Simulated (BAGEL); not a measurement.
# NH2 (SMILES [NH2]) at NEVPT2(7,6)/6-31G(d) (density fitting with cc-pvqz-jkfit, spherical functions)

What is the vertical ionisation energy of NH2 at NEVPT2(7,6)/6-31G* (density fitting with cc-pvqz-jkfit, spherical functions)? 

The results are computed with BAGEL 1.2.2.

7 further runs of the same task are left out: 3 that didn't finish, 4 set aside as unsound or not needed.

### 1 Starting point

NH2 has 3 atoms, charge 0, and is taken as a doublet. SMILES: `[NH2]`. The coordinates come from a PBE0-D4/def2-TZVP relaxation.

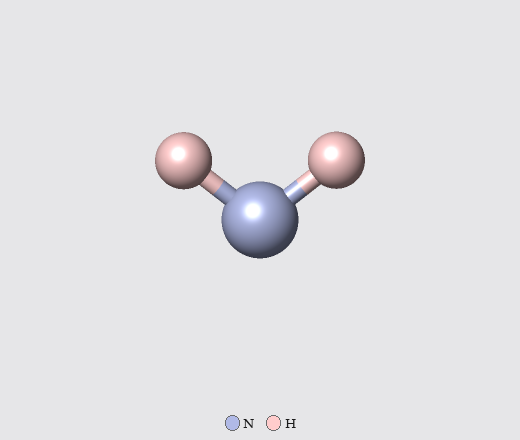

Viewed from a chosen angle; nitrogen light blue, hydrogen pink.

### 2 A single-point energy at NEVPT2(7,6)/6-31G(d) (density fitting with cc-pvqz-jkfit, spherical functions)

calc.json

```json
{ "bagel": [

{
  "title": "molecule",
  "basis": "6-31gs.json",
  "df_basis": "cc-pvqz-jkfit",
  "angstrom": "true",
  "geometry": [
    { "atom": "N", "xyz": [       0.337090,      -0.200010,       0.166180 ] },
    { "atom": "H", "xyz": [       0.130750,       0.805920,       0.159430 ] },
    { "atom": "H", "xyz": [      -0.467840,      -0.605900,      -0.325600 ] }
  ]
},

{ "title": "hf", "charge": 1 },

{ "title": "casscf", "nstate": 1, "nact": 6, "nclosed": 1, "nspin": 1, "maxiter": 200, "natocc": "true" },

{ "title": "nevpt2", "nstate": 1, "nact": 6, "nclosed": 1, "nspin": 1, "maxiter": 200, "natocc": "true", "ncore": 1 },

{ "title": "print", "file": "orbitals.molden", "orbitals": "true" }

]}
```

The basis set 6-31G* is read from a file made from the Basis Set Exchange's data (not shown).

Started as:

```sh
$ BAGEL_NUM_THREADS=1 BAGEL calc.json > calc.out
```

Output:

```text
* using 1 threads per process

  ===============================================================
  ===============================================================

  *** Geometry ***

  { "atom" : "N", "xyz" : [      0.637008,     -0.377964,      0.314035 ] },
  { "atom" : "H", "xyz" : [      0.247082,      1.522968,      0.301279 ] },
  { "atom" : "H", "xyz" : [     -0.884089,     -1.144985,     -0.615295 ] },

  Number of auxiliary basis functions:      208

  Since a DF basis is specified, we compute 2- and 3-index integrals:
    o Being stored without compression. Storage requirement is 0.001 GB

  Number of basis functions:       18
  Number of electrons      :        9

    * METHOD: MOLECULE                             0.01

  *** RHF ***

  === Nuclear Repulsion ===
     7.5434718725

      * DIIS with orbital gradients will be used.

  === RHF iteration (6-31gs.json) ===
      0        -55.09624897          0.03030336           0.00
      1        -55.12399008          0.00629809           0.00
      2        -55.12530765          0.00155832           0.00
      3        -55.12542043          0.00034840           0.00
      4        -55.12542849          0.00008409           0.00
      5        -55.12542906          0.00000954           0.00
      6        -55.12542906          0.00000086           0.00
      7        -55.12542906          0.00000020           0.00
      8        -55.12542906          0.00000001           0.00
      9        -55.12542906          0.00000000           0.00
    * SCF iteration converged.

    * Permanent dipole moment:
           (    0.712228,    -0.422602,     0.351110) a.u.

    * METHOD: HF                                   0.01

  ---------------------------
      CASSCF calculation
  ---------------------------

    * nstate   :      1
    * nclosed  :      1
    * nact     :      6
    * nvirt    :     11
  === CASSCF iteration (6-31gs.json) ===

    * Using the second-order algorithm

      0  0       -55.54700714     5.09e-02      0.00

      1  0       -55.59523451     6.58e-03      0.01

      2  0       -55.60173578     2.53e-03      0.01

      3  0       -55.60192008     8.82e-04      0.01

      4  0       -55.60193233     3.02e-04      0.01

      5  0       -55.60193365     1.04e-04      0.01

      6  0       -55.60193381     3.63e-05      0.01

      7  0       -55.60193383     1.27e-05      0.01

      8  0       -55.60193384     4.53e-06      0.01

      9  0       -55.60193384     1.62e-06      0.01

     10  0       -55.60193384     5.88e-07      0.01

     11  0       -55.60193384     2.15e-07      0.01

     12  0       -55.60193384     7.89e-08      0.01

     13  0       -55.60193384     2.91e-08      0.00

     14  0       -55.60193384     1.08e-08      0.00

     15  0       -55.60193384     4.02e-09      0.00

    * Second-order optimization converged. *

     guess   0:   closed 111...               open ...1..

  === FCI iteration ===

      0  0       -55.55183738     1.82e-02      0.00
      1  0       -55.59957870     4.18e-03      0.00
      2  0       -55.60185299     7.34e-04      0.00
      3  0       -55.60193015     1.48e-04      0.00
      4  0       -55.60193353     4.28e-05      0.00
      5  0       -55.60193382     9.86e-06      0.00
      6  0       -55.60193384     1.65e-06      0.00
      7  0       -55.60193384     3.15e-07      0.00
      8  0       -55.60193384     7.15e-08      0.00
      9  0       -55.60193384     1.60e-08      0.00
     10  0       -55.60193384     3.75e-09      0.00
     11  0       -55.60193384     5.20e-10      0.00
     12  0 *     -55.60193384     9.19e-11      0.00

     * ci vector, state   0, <S^2> = 0.7500
       222a..     0.9865942327
       22.a2.     0.0760496280
       2.2a.2     0.0693580837
       2baaba    -0.0548513693
       2abaab    -0.0547132544

    * METHOD: CASSCF                               0.08

    * freezing 1 orbital

  === DF-NEVPT2 calculation ===

    * 3-index integral transformation done
    * assembly done

      NEVPT2 correlation energy:   -0.0891501943      0.00

          (+0)      0.0000000000
          (+0)'     0.0000000000
          (+1)      0.0000000000
          (+1)'     0.0000000000
          (+2)      0.0000000000
          (-1)      0.0000000000
          (-1)'    -0.0476114486
          (-2)     -0.0415387457

      NEVPT2 total energy:        -55.6910840305

    * METHOD: NEVPT2                               0.11

    * METHOD: PRINT                                0.00

  ===============================================================
```

Run time: 0.38 s. Hardware: 1 thread of AMD EPYC 9R45 (Zen 5), shared host.

### 3 The singlet cation

job.json

```json
{ "bagel" : [

{
  "title" : "molecule",
  "basis" : "6-31gs.json",
  "df_basis" : "cc-pvqz-jkfit",
  "angstrom" : true,
  "geometry" : [
    { "atom" : "N", "xyz" : [       0.337090,      -0.200010,       0.166180 ] },
    { "atom" : "H", "xyz" : [       0.130750,       0.805920,       0.159430 ] },
    { "atom" : "H", "xyz" : [      -0.467840,      -0.605900,      -0.325600 ] }
  ]
},

{
  "title" : "hf",
  "charge" : 1
},

{
  "title" : "casscf",
  "nstate" : 1,
  "nact" : 6,
  "nclosed" : 1,
  "charge" : 1,
  "maxiter" : 200,
  "natocc" : true
},

{
  "title" : "nevpt2",
  "nstate" : 1,
  "nact" : 6,
  "nclosed" : 1,
  "charge" : 1,
  "maxiter" : 200,
  "natocc" : true,
  "ncore" : 1
},

{
  "title" : "print",
  "file" : "orbitals.molden",
  "orbitals" : true
}

]}
```

The basis set 6-31G* is read from a file made from the Basis Set Exchange's data (not shown).

Started as:

```sh
$ BAGEL_NUM_THREADS=1 BAGEL job.json > job.out
```

Output:

```text
* using 1 threads per process

  ===============================================================
  ===============================================================

  *** Geometry ***

  { "atom" : "N", "xyz" : [      0.637008,     -0.377964,      0.314035 ] },
  { "atom" : "H", "xyz" : [      0.247082,      1.522968,      0.301279 ] },
  { "atom" : "H", "xyz" : [     -0.884089,     -1.144985,     -0.615295 ] },

  Number of auxiliary basis functions:      208

  Since a DF basis is specified, we compute 2- and 3-index integrals:
    o Being stored without compression. Storage requirement is 0.001 GB

  Number of basis functions:       18
  Number of electrons      :        9

    * METHOD: MOLECULE                             0.01

  *** RHF ***

  === Nuclear Repulsion ===
     7.5434718725

      * DIIS with orbital gradients will be used.

  === RHF iteration (6-31gs.json) ===
      0        -55.09624897          0.03030336           0.00
      1        -55.12399008          0.00629809           0.00
      2        -55.12530765          0.00155832           0.00
      3        -55.12542043          0.00034840           0.00
      4        -55.12542849          0.00008409           0.00
      5        -55.12542906          0.00000954           0.00
      6        -55.12542906          0.00000086           0.00
      7        -55.12542906          0.00000020           0.00
      8        -55.12542906          0.00000001           0.00
      9        -55.12542906          0.00000000           0.00
    * SCF iteration converged.

    * Permanent dipole moment:
           (    0.712228,    -0.422602,     0.351110) a.u.

    * METHOD: HF                                   0.01

  ---------------------------
      CASSCF calculation
  ---------------------------

    * nstate   :      1
    * nclosed  :      1
    * nact     :      6
    * nvirt    :     11
  === CASSCF iteration (6-31gs.json) ===

    * Using the second-order algorithm

      0  0       -55.14848727     9.06e-03      0.00

      1  0       -55.19297496     5.76e-03      0.01

      2  0       -55.19600711     4.30e-04      0.01

      3  0       -55.19603386     1.10e-04      0.01

      4  0       -55.19603536     3.50e-05      0.01

      5  0       -55.19603552     1.14e-05      0.01

      6  0       -55.19603554     3.72e-06      0.01

      7  0       -55.19603554     1.22e-06      0.01

      8  0       -55.19603554     4.02e-07      0.01

      9  0       -55.19603554     1.33e-07      0.01

     10  0       -55.19603554     4.43e-08      0.01

     11  0       -55.19603554     1.48e-08      0.00

     12  0       -55.19603554     5.05e-09      0.00

    * Second-order optimization converged. *

     guess   0:   closed 111...               open ......

  === FCI iteration ===

      0  0       -55.12435754     1.80e-02      0.00
      1  0       -55.18946069     5.81e-03      0.00
      2  0       -55.19544703     1.56e-03      0.00
      3  0       -55.19598285     4.51e-04      0.00
      4  0       -55.19603063     1.67e-04      0.00
      5  0       -55.19603532     3.38e-05      0.00
      6  0       -55.19603553     7.68e-06      0.00
      7  0       -55.19603554     1.21e-06      0.00
      8  0       -55.19603554     2.27e-07      0.00
      9  0       -55.19603554     4.05e-08      0.00
     10  0       -55.19603554     8.48e-09      0.00
     11  0       -55.19603554     1.33e-09      0.00
     12  0       -55.19603554     1.82e-10      0.00
     13  0 *     -55.19603554     2.77e-11      0.00

     * ci vector, state   0, <S^2> = 0.0000
       222...    -0.9701062105
       22.2..     0.1925292650
       2.2.2.     0.0726678234
       .22..2     0.0540794876

    * METHOD: CASSCF                               0.07

    * freezing 1 orbital

  === DF-NEVPT2 calculation ===

    * 3-index integral transformation done
    * assembly done

      NEVPT2 correlation energy:   -0.0565989218      0.00

          (+0)      0.0000000000
          (+0)'     0.0000000000
          (+1)      0.0000000000
          (+1)'     0.0000000000
          (+2)      0.0000000000
          (-1)      0.0000000000
          (-1)'    -0.0320966632
          (-2)     -0.0245022586

      NEVPT2 total energy:        -55.2526344609

    * METHOD: NEVPT2                               0.11

    * METHOD: PRINT                                0.00

  ===============================================================
```

It took 0.38 s on 1 thread of AMD EPYC 9R45 (Zen 5), shared host.

### 4 Outcome

At NEVPT2(7,6)/6-31G* (density fitting with cc-pvqz-jkfit, spherical functions), 1 core orbital frozen:

| quantity | value |
| --- | --- |
| doublet NH2: total energy | -55.69108 Eh |
| singlet cation: total energy | -55.25263 Eh |
| vertical ionisation energy (to the singlet cation) | 11.931 eV |

In words: The vertical ionisation energy comes to 11.93 eV (1151 kJ/mol). Only the singlet of the ionised species was computed; a triplet could lie lower.
